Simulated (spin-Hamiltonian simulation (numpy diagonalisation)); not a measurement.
# Eu²⁺: resonance fields against angle

Each point is a computed resonance of Eu²⁺ at 94 GHz for one direction of the field in the zx plane; larger points absorb more strongly. Spin S = 7/2; g = 1.9938; D = −217 MHz; E = −11.4 MHz. Nuclei are left out.

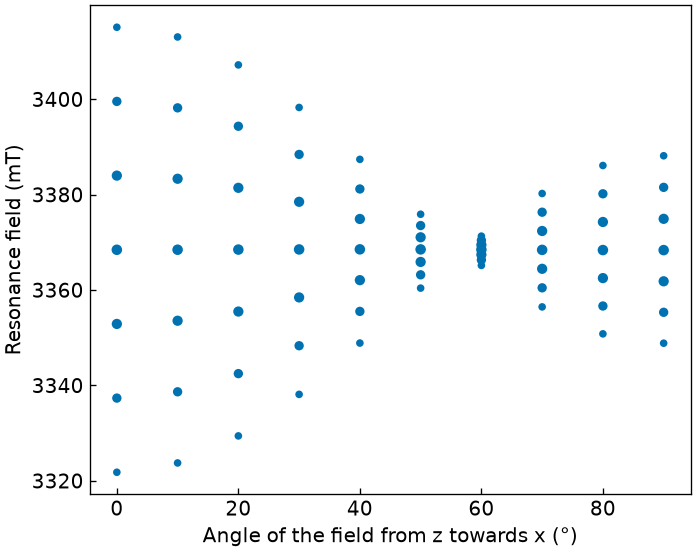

A spin of 7/2 has seven allowed transitions in a strong field. With the field along z the lines run from 3321.8 to 3415.1 mT.
